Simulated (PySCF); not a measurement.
## C4H3FN (charge −1): NMR shielding calculation

- system: C4H3FN, charge −1, SMILES Fc1cc[n-]c1
- method: GIAO PBE/ANO-RCC-VDZP NMR shielding, non-relativistic, IEF-PCM dimethylsulfoxide (PySCF 2.14.0)

The geometry comes from this level: GFN2-xTB. It belongs to a series of runs on one base structure; here: solvent dimethylsulfoxide; PBE/ANO-RCC-VDZP; conv 1e-07; guess atom. Figures and captions count atoms from 1; the log counts them from 0 in places.

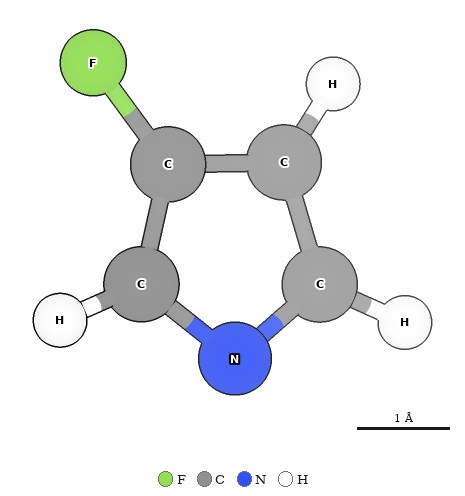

Fig. 1: The structure as given in the input (ball-and-stick view, seen at a tilt). Bond lengths as drawn: C–C 1.38 to 1.40 Å, C–F 1.39 Å, C–H 1.08 Å and C–N 1.35 Å.

## Input
```
{"job": {"kind": "nmr", "xc": "PBE", "basis": "ANO-RCC-VDZP", "solvent": "dimethylsulfoxide", "pop": false, "scf": {"conv": 1e-07, "guess": "atom"}}, "charge": -1, "multiplicity": 1}
F     -2.056868     1.118192     0.083745
C     -0.869363     0.392690     0.029844
C      0.419260     0.932458     0.030345
C      1.241131    -0.181440    -0.032973
N      0.548812    -1.334824    -0.071469
C     -0.753853    -0.978386    -0.032913
H      0.700114     1.973390     0.070953
H      2.323918    -0.196832    -0.051536
H     -1.539589    -1.719254    -0.051175
```

The first line tells a small driver script what to run in PySCF; the rest is the geometry in Å.

Launched with:
```bash
OMP_NUM_THREADS=1 python <driver script> task.json out
```

## Output
```
final grid: 83544 points
cycle   1  E = -308.1721329605  dE =  1.685e+00  |g| = 1.292e+00  |ddm| = 4.845e+00
cycle   2  E = -306.6618012588  dE =  1.510e+00  |g| = 2.531e+00  |ddm| = 8.105e+00
cycle   3  E = -308.5496871520  dE = -1.888e+00  |g| = 6.641e-01  |ddm| = 7.788e+00
cycle   4  E = -308.6430097187  dE = -9.332e-02  |g| = 1.995e-01  |ddm| = 8.857e-01
cycle   5  E = -308.6509721136  dE = -7.962e-03  |g| = 7.990e-02  |ddm| = 2.608e-01
cycle   6  E = -308.6522826831  dE = -1.311e-03  |g| = 2.829e-02  |ddm| = 1.012e-01
cycle   7  E = -308.6524521951  dE = -1.695e-04  |g| = 3.762e-03  |ddm| = 2.623e-02
cycle   8  E = -308.6524541803  dE = -1.985e-06  |g| = 2.584e-03  |ddm| = 6.134e-03
cycle   9  E = -308.6524556885  dE = -1.508e-06  |g| = 2.529e-04  |ddm| = 2.648e-03
cycle  10  E = -308.6524556990  dE = -1.058e-08  |g| = 1.161e-04  |ddm| = 3.592e-04
converged SCF energy = -308.6524556990

GIAO shielding tensors (ppm)
atom      isotropic    diamagn.    paramagn.     s11        s22        s33       span
  0 F      377.500     472.361     -94.861    325.154    370.399    436.947    111.792
  1 C       32.664     254.749    -222.085     -2.304     46.535     53.761     56.065
  2 C      104.282     254.905    -150.623     44.429    104.526    163.891    119.462
  3 C       71.334     253.706    -182.373     -2.390     83.234    133.157    135.548
  4 N       17.405     333.782    -316.377   -151.436    -45.866    249.516    400.952
  5 C       84.358     255.372    -171.014     34.358     84.207    134.510    100.152
  6 H       25.795      33.525      -7.730     24.853     26.156     26.375      1.522
  7 H       25.348      33.191      -7.843     22.676     26.451     26.917      4.241
  8 H       25.320      33.544      -8.224     23.395     25.725     26.839      3.444
```

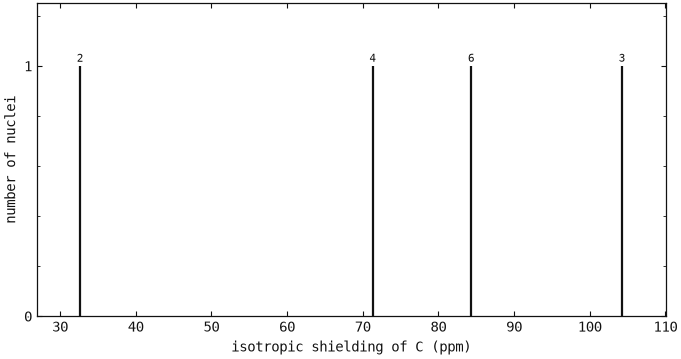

Fig. 2: Isotropic shieldings of the carbon nuclei in this fixed geometry, labelled by atom number; shielding grows to the right, so chemical shift grows to the left. The least shielded is C2 (32.7 ppm), the most shielded C3 (104.3 ppm).

## Results in brief

- outcome: converged
- total energy: −308.652456 hartree
- HOMO: −3.67 eV
- LUMO: 0.67 eV
- isotropic shielding, F: 377.5 ppm
- isotropic shielding, C: 32.7 to 104.3 ppm
- isotropic shielding, N: 17.4 ppm
- isotropic shielding, H: 25.3 to 25.8 ppm
- hardware: 1 CPU thread, shared host
- wall time: 9.7 s
- peak memory: 0.55 GiB

## Notes

Settings chosen away from the usual ones: solvent dimethylsulfoxide; PBE/ANO-RCC-VDZP; conv 1e-07; guess atom.

Hardware used: one thread of Arm Neoverse V2. The machine was shared with other jobs.
